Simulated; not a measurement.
# Molecular dynamics, with input and output: C$_{3}$H$_{9}$NO (part 2 of 3)

Continued. System: C$_{3}$H$_{9}$NO, SMILES CC(N)CO. Method: RKS PBE/def2-SVP. The geometry comes from this level: PBE0-D4/def2-TZVP.

Geometry of the input (Å):
```
C  -1.3704  0.4960  0.0666
C  -0.2016  -0.4456  -0.1501
N  0.3612  -0.8239  1.1451
C  0.9225  0.2181  -0.9397
O  1.4941  1.2777  -0.2188
H  -1.0416  1.4001  0.5823
H  -2.1530  0.0199  0.6641
H  -1.8103  0.7877  -0.8889
H  -0.5508  -1.3150  -0.7286
H  0.9639  -1.6334  1.0608
H  -0.3658  -1.0510  1.8103
H  1.6814  -0.5413  -1.1895
H  0.5378  0.6187  -1.8816
H  1.5196  0.9629  0.6968
```

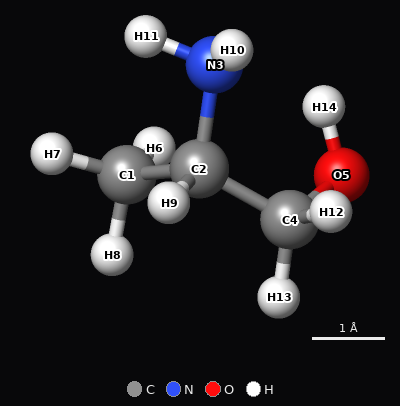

The geometry at step 12 of the log (ball-and-stick view, seen at a tilt; atoms are numbered from 1 in the order of the input).

### Trajectory as extended XYZ, continued
```
14
Properties=species:S:1:pos:R:3:forces:R:3 step=4 time_fs=2.0 energy=-6780.74700 temperature=463.4
C    -1.3764    0.4917    0.0825    1.3720   0.5910   1.3904
C    -0.1836   -0.4295   -0.1591    0.3173   2.0593   2.1920
N     0.3586   -0.8269    1.1546   -0.1966  -0.0344   0.5825
C     0.9219    0.2110   -0.9504   -0.7498   2.1141   0.3156
O     1.4971    1.2778   -0.2259    0.1129   0.5123  -0.4352
H    -1.0663    1.4621    0.6090   -0.3297  -1.1545  -0.2381
H    -2.1914   -0.0399    0.5694   -0.3771  -0.1837   0.8004
H    -1.7929    0.7863   -0.8308   -0.8109   0.7438  -2.2358
H    -0.4698   -1.2563   -0.6925   -1.3734  -2.8497  -1.9372
H     0.9161   -1.6884    1.0953    0.1325  -0.0008  -0.1975
H    -0.4319   -1.0878    1.7741    0.3115   0.2172  -0.1491
H     1.6476   -0.5323   -1.1508    1.4902  -1.5330  -0.6768
H     0.5303    0.6146   -1.9219    0.1621  -0.1875   0.2470
H     1.4947    0.9749    0.7007   -0.0610  -0.2938   0.3417
14
Properties=species:S:1:pos:R:3:forces:R:3 step=5 time_fs=2.5 energy=-6780.70682 temperature=437.4
C    -1.3773    0.4909    0.0870    1.2327   0.6598   1.3124
C    -0.1789   -0.4246   -0.1605    0.1332   1.8890   2.2636
N     0.3579   -0.8276    1.1572   -0.2774  -0.2876   0.7006
C     0.9214    0.2101   -0.9529   -0.6247   2.2181   0.2142
O     1.4979    1.2780   -0.2279    0.1140   0.4353  -0.2393
H    -1.0739    1.4727    0.6148   -0.3924  -1.3781  -0.2760
H    -2.2037   -0.0563    0.5501   -0.2041  -0.0645   0.7930
H    -1.7929    0.7898   -0.8279   -0.7388   0.7383  -2.1803
H    -0.4565   -1.2560   -0.6934   -1.3995  -2.7983  -1.9105
H     0.9055   -1.7032    1.1030    0.0404   0.2154  -0.2314
H    -0.4478   -1.0964    1.7651    0.4976   0.3148  -0.2628
H     1.6470   -0.5383   -1.1447    1.4430  -1.4668  -0.6863
H     0.5289    0.6130   -1.9317    0.2341  -0.2542   0.4093
H     1.4881    0.9759    0.7047   -0.0579  -0.2212   0.0935
14
Properties=species:S:1:pos:R:3:forces:R:3 step=6 time_fs=3.0 energy=-6780.71618 temperature=442.4
C    -1.3780    0.4902    0.0919    0.9220   0.6995   1.0043
C    -0.1742   -0.4194   -0.1614   -0.1612   1.3511   2.1073
N     0.3571   -0.8283    1.1599   -0.3382  -0.5205   0.7740
C     0.9208    0.2096   -0.9553   -0.3365   2.1421   0.1029
O     1.4986    1.2783   -0.2299    0.1081   0.3544  -0.0310
H    -1.0823    1.4801    0.6200   -0.4266  -1.5172  -0.2787
H    -2.2165   -0.0729    0.5327    0.0126   0.0880   0.7529
H    -1.7947    0.7951   -0.8302   -0.5722   0.6539  -1.8911
H    -0.4465   -1.2624   -0.6987   -1.3019  -2.3833  -1.6560
H     0.8950   -1.7175    1.1101   -0.0375   0.4250  -0.2644
H    -0.4625   -1.1041    1.7554    0.6463   0.3995  -0.3375
H     1.6498   -0.5477   -1.1403    1.2436  -1.2457  -0.6541
H     0.5280    0.6107   -1.9405    0.2900  -0.3022   0.5355
H     1.4814    0.9763    0.7089   -0.0484  -0.1445  -0.1642
14
Properties=species:S:1:pos:R:3:forces:R:3 step=7 time_fs=3.5 energy=-6780.75014 temperature=463.0
C    -1.3784    0.4896    0.0969    0.4961   0.7067   0.5158
C    -0.1695   -0.4138   -0.1619   -0.5203   0.5564   1.7924
N     0.3563   -0.8291    1.1627   -0.3795  -0.7129   0.7966
C     0.9201    0.2096   -0.9577    0.0720   1.9203  -0.0010
O     1.4994    1.2787   -0.2319    0.0953   0.2775   0.1616
H    -1.0918    1.4838    0.6245   -0.4342  -1.5727  -0.2478
H    -2.2293   -0.0892    0.5171    0.2503   0.2590   0.6949
H    -1.7978    0.8019   -0.8370   -0.3415   0.5082  -1.4309
H    -0.4397   -1.2745   -0.7081   -1.1212  -1.7104  -1.2428
H     0.8843   -1.7308    1.1166   -0.0918   0.6099  -0.2962
H    -0.4757   -1.1110    1.7450    0.7474   0.4671  -0.3690
H     1.6556   -0.5602   -1.1374    0.9320  -0.9081  -0.5926
H     0.5279    0.6078   -1.9480    0.3278  -0.3292   0.6210
H     1.4746    0.9764    0.7128   -0.0324  -0.0717  -0.4021
14
Properties=species:S:1:pos:R:3:forces:R:3 step=8 time_fs=4.0 energy=-6780.77698 temperature=479.5
C    -1.3788    0.4892    0.1020    0.0195   0.6697  -0.0821
C    -0.1650   -0.4082   -0.1620   -0.8922  -0.3422   1.4109
N     0.3554   -0.8300    1.1656   -0.4018  -0.8498   0.7656
C     0.9195    0.2100   -0.9602    0.5433   1.6033  -0.0805
O     1.5003    1.2791   -0.2339    0.0769   0.2104   0.3167
H    -1.1023    1.4837    0.6283   -0.4175  -1.5455  -0.1843
H    -2.2415   -0.1049    0.5032    0.4864   0.4330   0.6314
H    -1.8018    0.8100   -0.8473   -0.0846   0.3281  -0.8825
H    -0.4355   -1.2907   -0.7204   -0.9056  -0.9270  -0.7629
H     0.8735   -1.7427    1.1224   -0.1169   0.7560  -0.3260
H    -0.4871   -1.1167    1.7336    0.7947   0.5150  -0.3563
H     1.6637   -0.5748   -1.1359    0.5616  -0.5075  -0.5157
H     0.5285    0.6040   -1.9541    0.3468  -0.3346   0.6631
H     1.4677    0.9763    0.7157   -0.0106  -0.0089  -0.5973
14
Properties=species:S:1:pos:R:3:forces:R:3 step=9 time_fs=4.5 energy=-6780.77456 temperature=477.7
C    -1.3792    0.4889    0.1071   -0.4507   0.5748  -0.7214
C    -0.1606   -0.4026   -0.1619   -1.2363  -1.2101   1.0405
N     0.3545   -0.8311    1.1687   -0.4049  -0.9214   0.6818
C     0.9189    0.2107   -0.9626    1.0219   1.2417  -0.1221
O     1.5011    1.2795   -0.2359    0.0549   0.1572   0.4196
H    -1.1139    1.4800    0.6318   -0.3783  -1.4365  -0.0888
H    -2.2525   -0.1195    0.4907    0.7016   0.5956   0.5717
H    -1.8060    0.8188   -0.8596    0.1642   0.1397  -0.3233
H    -0.4335   -1.3091   -0.7346   -0.6930  -0.1620  -0.2948
H     0.8623   -1.7527    1.1273   -0.1104   0.8534  -0.3531
H    -0.4966   -1.1211    1.7214    0.7848   0.5414  -0.3013
H     1.6731   -0.5906   -1.1357    0.1837  -0.0956  -0.4350
H     0.5299    0.5995   -1.9585    0.3471  -0.3185   0.6605
H     1.4608    0.9762    0.7171    0.0154   0.0402  -0.7343
14
Properties=species:S:1:pos:R:3:forces:R:3 step=10 time_fs=5.0 energy=-6780.73662 temperature=453.7
C    -1.3796    0.4887    0.1120   -0.8732   0.4127  -1.3526
C    -0.1565   -0.3973   -0.1615   -1.5300  -1.9624   0.7262
N     0.3535   -0.8323    1.1719   -0.3875  -0.9221   0.5492
C     0.9186    0.2116   -0.9651    1.4659   0.8747  -0.1171
O     1.5019    1.2800   -0.2378    0.0322   0.1204   0.4616
H    -1.1263    1.4728    0.6350   -0.3184  -1.2468   0.0388
H    -2.2618   -0.1328    0.4797    0.8812   0.7351   0.5213
H    -1.8098    0.8279   -0.8728    0.3814  -0.0366   0.1908
H    -0.4332   -1.3279   -0.7494   -0.5051   0.5043   0.1142
H     0.8509   -1.7607    1.1315   -0.0727   0.8957  -0.3768
H    -0.5042   -1.1243    1.7085    0.7172   0.5452  -0.2072
H     1.6829   -0.6066   -1.1365   -0.1637   0.2885  -0.3581
H     0.5322    0.5942   -1.9614    0.3291  -0.2819   0.6136
H     1.4539    0.9762    0.7168    0.0437   0.0733  -0.8038
14
Properties=species:S:1:pos:R:3:forces:R:3 step=11 time_fs=5.5 energy=-6780.66980 temperature=411.2
C    -1.3802    0.4886    0.1167   -1.2226   0.1823  -1.9469
C    -0.1526   -0.3923   -0.1610   -1.7658  -2.5634   0.4826
N     0.3524   -0.8337    1.1752   -0.3493  -0.8503   0.3745
C     0.9185    0.2127   -0.9676    1.8496   0.5267  -0.0618
O     1.5028    1.2804   -0.2396    0.0121   0.1018   0.4392
H    -1.1395    1.4626    0.6383   -0.2405  -0.9807   0.1978
H    -2.2690   -0.1443    0.4699    1.0152   0.8430   0.4830
H    -1.8126    0.8370   -0.8854    0.5550  -0.1886   0.6281
H    -0.4340   -1.3454   -0.7640   -0.3497   1.0390   0.4459
H     0.8393   -1.7666    1.1347   -0.0058   0.8798  -0.3965
H    -0.5101   -1.1262    1.6950    0.5943   0.5267  -0.0795
H     1.6923   -0.6220   -1.1382   -0.4580   0.6209  -0.2888
H     0.5353    0.5882   -1.9628    0.2937  -0.2266   0.5240
H     1.4471    0.9764    0.7146    0.0720   0.0894  -0.8015
14
Properties=species:S:1:pos:R:3:forces:R:3 step=12 time_fs=6.0 energy=-6780.58720 temperature=358.6
C    -1.3811    0.4886    0.1210   -1.4853  -0.1064  -2.4904
C    -0.1492   -0.3879   -0.1604   -1.9455  -3.0104   0.3049
N     0.3512   -0.8353    1.1786   -0.2914  -0.7084   0.1674
C     0.9188    0.2139   -0.9701    2.1605   0.2105   0.0427
O     1.5036    1.2809   -0.2413   -0.0022   0.1026   0.3527
H    -1.1532    1.4501    0.6421   -0.1483  -0.6484   0.3851
H    -2.2738   -0.1537    0.4612    1.0969   0.9127   0.4579
H    -1.8142    0.8456   -0.8966    0.6815  -0.3105   0.9759
H    -0.4357   -1.3605   -0.7776   -0.2263   1.4408   0.7012
H     0.8277   -1.7704    1.1370    0.0865   0.8056  -0.4116
H    -0.5145   -1.1268    1.6814    0.4227   0.4874   0.0746
H     1.7007   -0.6359   -1.1405   -0.6896   0.8913  -0.2286
H     0.5390    0.5816   -1.9630    0.2424  -0.1551   0.3958
H     1.4405    0.9767    0.7104    0.0980   0.0882  -0.7276
14
Properties=species:S:1:pos:R:3:forces:R:3 step=13 time_fs=6.5 energy=-6780.50311 temperature=304.9
C    -1.3823    0.4885    0.1248   -1.6535  -0.4305  -2.9748
C    -0.1461   -0.3841   -0.1597   -2.0748  -3.3171   0.1796
N     0.3500   -0.8369    1.1820   -0.2185  -0.5037  -0.0596
C     0.9196    0.2152   -0.9725    2.3946  -0.0687   0.1908
O     1.5045    1.2814   -0.2430   -0.0077   0.1230   0.2065
H    -1.1674    1.4360    0.6468   -0.0473  -0.2700   0.5929
H    -2.2760   -0.1610    0.4537    1.1222   0.9396   0.4459
H    -1.8141    0.8535   -0.9054    0.7626  -0.4008   1.2335
H    -0.4380   -1.3722   -0.7894   -0.1307   1.7238   0.8897
H     0.8164   -1.7722    1.1383    0.1987   0.6767  -0.4217
H    -0.5180   -1.1262    1.6680    0.2142   0.4304   0.2454
H     1.7074   -0.6476   -1.1434   -0.8571   1.0975  -0.1772
H     0.5434    0.5747   -1.9622    0.1777  -0.0708   0.2356
H     1.4342    0.9773    0.7046    0.1196   0.0705  -0.5863
14
Properties=species:S:1:pos:R:3:forces:R:3 step=14 time_fs=7.0 energy=-6780.43039 temperature=258.4
C    -1.3838    0.4883    0.1280   -1.7212  -0.7530  -3.3894
C    -0.1434   -0.3809   -0.1590   -2.1604  -3.5021   0.0921
N     0.3488   -0.8387    1.1854   -0.1399  -0.2495  -0.2922
C     0.9208    0.2164   -0.9750    2.5516  -0.3083   0.3722
O     1.5053    1.2819   -0.2447   -0.0023   0.1618   0.0094
H    -1.1816    1.4213    0.6530    0.0547   0.1218   0.8064
H    -2.2755   -0.1660    0.4472    1.0884   0.9202   0.4465
H    -1.8122    0.8604   -0.9113    0.8021  -0.4603   1.4049
H    -0.4405   -1.3797   -0.7991   -0.0585   1.9060   1.0226
H     0.8055   -1.7724    1.1386    0.3236   0.5011  -0.4265
H    -0.5209   -1.1246    1.6551   -0.0129   0.3608   0.4206
H     1.7120   -0.6567   -1.1467   -0.9635   1.2419  -0.1338
H     0.5481    0.5677   -1.9608    0.1032   0.0217   0.0540
H     1.4281    0.9781    0.6973    0.1352   0.0379  -0.3867
14
Properties=species:S:1:pos:R:3:forces:R:3 step=15 time_fs=7.5 energy=-6780.37993 temperature=226.3
C    -1.3856    0.4880    0.1305   -1.6820  -1.0249  -3.7159
C    -0.1412   -0.3785   -0.1582   -2.2083  -3.5827   0.0302
N     0.3476   -0.8405    1.1887   -0.0689   0.0340  -0.5142
C     0.9226    0.2176   -0.9774    2.6315  -0.5052   0.5723
O     1.5062    1.2825   -0.2464    0.0152   0.2161  -0.2237
H    -1.1957    1.4069    0.6610    0.1485   0.4824   1.0029
H    -2.2724   -0.1689    0.4418    0.9938   0.8516   0.4594
H    -1.8084    0.8663   -0.9138    0.8034  -0.4898   1.4948
H    -0.4432   -1.3827   -0.8064   -0.0058   2.0028   1.1095
H     0.7953   -1.7714    1.1379    0.4519   0.2920  -0.4254
H    -0.5239   -1.1222    1.6433   -0.2342   0.2855   0.5863
H     1.7143   -0.6629   -1.1504   -1.0125   1.3277  -0.0976
H     0.5532    0.5606   -1.9593    0.0235   0.1167  -0.1348
H     1.4223    0.9790    0.6890    0.1438  -0.0061  -0.1437
14
Properties=species:S:1:pos:R:3:forces:R:3 step=16 time_fs=8.0 energy=-6780.36035 temperature=213.8
C    -1.3878    0.4875    0.1323   -1.5301  -1.1932  -3.9271
C    -0.1394   -0.3768   -0.1575   -2.2231  -3.5715  -0.0136
N     0.3463   -0.8423    1.1919   -0.0215   0.3203  -0.7103
C     0.9249    0.2187   -0.9796    2.6332  -0.6544   0.7728
O     1.5070    1.2831   -0.2481    0.0447   0.2802  -0.4712
H    -1.2094    1.3936    0.6715    0.2252   0.7617   1.1539
H    -2.2669   -0.1696    0.4375    0.8379   0.7324   0.4839
H    -1.8026    0.8709   -0.9128    0.7692  -0.4897   1.5056
H    -0.4460   -1.3809   -0.8110    0.0298   2.0248   1.1566
H     0.7863   -1.7697    1.1361    0.5723   0.0684  -0.4176
H    -0.5274   -1.1190    1.6328   -0.4210   0.2123   0.7277
H     1.7142   -0.6658   -1.1543   -1.0072   1.3571  -0.0680
H     0.5582    0.5539   -1.9582   -0.0551   0.2077  -0.3132
H     1.4169    0.9798    0.6805    0.1458  -0.0561   0.1205
14
Properties=species:S:1:pos:R:3:forces:R:3 step=17 time_fs=8.5 energy=-6780.37681 temperature=224.4
C    -1.3903    0.4867    0.1332   -1.2630  -1.2143  -3.9917
C    -0.1380   -0.3757   -0.1568   -2.2077  -3.4759  -0.0419
N     0.3450   -0.8440    1.1951   -0.0120   0.5789  -0.8679
C     0.9277    0.2197   -0.9817    2.5532  -0.7484   0.9541
O     1.5079    1.2837   -0.2499    0.0841   0.3466  -0.7049
H    -1.2227    1.3821    0.6847    0.2781   0.9155   1.2297
H    -2.2593   -0.1687    0.4343    0.6230   0.5633   0.5193
H    -1.7950    0.8744   -0.9081    0.7008  -0.4588   1.4366
H    -0.4486   -1.3742   -0.8128    0.0488   1.9765   1.1659
H     0.7786   -1.7678    1.1334    0.6724  -0.1460  -0.4020
H    -0.5319   -1.1154    1.6241   -0.5452   0.1486   0.8322
H     1.7117   -0.6656   -1.1583   -0.9491   1.3303  -0.0452
H     0.5632    0.5476   -1.9578   -0.1262   0.2881  -0.4619
H     1.4118    0.9805    0.6722    0.1428  -0.1042   0.3776
14
Properties=species:S:1:pos:R:3:forces:R:3 step=18 time_fs=9.0 energy=-6780.42890 temperature=257.7
C    -1.3931    0.4857    0.1334   -0.8863  -1.0699  -3.8810
C    -0.1371   -0.3754   -0.1561   -2.1627  -3.2973  -0.0517
N     0.3438   -0.8456    1.1980   -0.0492   0.7795  -0.9802
C     0.9310    0.2205   -0.9837    2.3871  -0.7784   1.0980
O     1.5088    1.2843   -0.2517    0.1300   0.4055  -0.8935
H    -1.2352    1.3729    0.7009    0.3054   0.9193   1.2083
H    -2.2503   -0.1664    0.4324    0.3559   0.3491   0.5639
H    -1.7858    0.8767   -0.9000    0.5979  -0.3947   1.2835
H    -0.4511   -1.3628   -0.8119    0.0502   1.8565   1.1355
H     0.7725   -1.7663    1.1297    0.7400  -0.3253  -0.3769
H    -0.5378   -1.1114    1.6174   -0.5852   0.0995   0.8912
H     1.7070   -0.6621   -1.1625   -0.8378   1.2456  -0.0297
H     0.5678    0.5421   -1.9584   -0.1833   0.3519  -0.5631
H     1.4071    0.9809    0.6648    0.1380  -0.1414   0.5957
14
Properties=species:S:1:pos:R:3:forces:R:3 step=19 time_fs=9.5 energy=-6780.50858 temperature=308.4
C    -1.3960    0.4845    0.1328   -0.4168  -0.7780  -3.5775
C    -0.1367   -0.3758   -0.1553   -2.0866  -3.0312  -0.0348
N     0.3425   -0.8471    1.2008   -0.1324   0.8977  -1.0474
C     0.9348    0.2211   -0.9854    2.1304  -0.7351   1.1914
O     1.5096    1.2851   -0.2537    0.1778   0.4476  -1.0072
H    -1.2470    1.3658    0.7200    0.3104   0.7774   1.0823
H    -2.2405   -0.1632    0.4318    0.0502   0.1007   0.6142
H    -1.7751    0.8782   -0.8889    0.4603  -0.2934   1.0402
H    -0.4535   -1.3470   -0.8082    0.0306   1.6576   1.0592
H     0.7682   -1.7656    1.1251    0.7652  -0.4458  -0.3407
H    -0.5450   -1.1072    1.6129   -0.5313   0.0668   0.9021
H     1.7002   -0.6556   -1.1667   -0.6718   1.0994  -0.0231
H     0.5720    0.5374   -1.9605   -0.2214   0.3952  -0.6033
H     1.4027    0.9811    0.6589    0.1353  -0.1587   0.7446
```

The run behind this (14 atoms in its input) took 36 s (wall time) on 4 threads of Arm Neoverse V2. The command was `dft run in.yaml --threads 4 --pin off --events-out ev --progress --plain --max-ram 10444MiB`. The host was shared, so the time is rough. The program was a development build.
